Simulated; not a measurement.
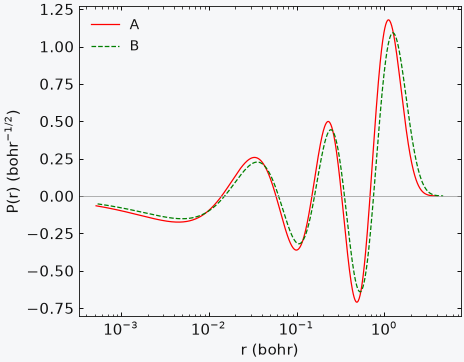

Two nuclei with the same 83 electrons, [Xe] 4f14 5d10 6s2 6p3 (6p1/2: 2, 6p3/2: 1), were computed: Bk¹⁴⁺; Np¹⁰⁺. All numbers are computed, not measured: Dirac Kohn-Sham, PBE, spin-unpolarised, spherical densities, finite nucleus (the in-house radial solver).

The plot shows P(r) = r R(r) of the 6s orbital in both runs (large components where relativistic).

Which curve belongs to which run?

A is Bk¹⁴⁺ (⟨r⟩ = 1.14 bohr, eigenvalue −277.3 eV); B is Np¹⁰⁺ (⟨r⟩ = 1.30 bohr, eigenvalue −179.4 eV). The larger nuclear charge pulls the orbital in.

Timing: two timed runs behind this took 0.19 s of wall time each, on one thread (processor not recorded).
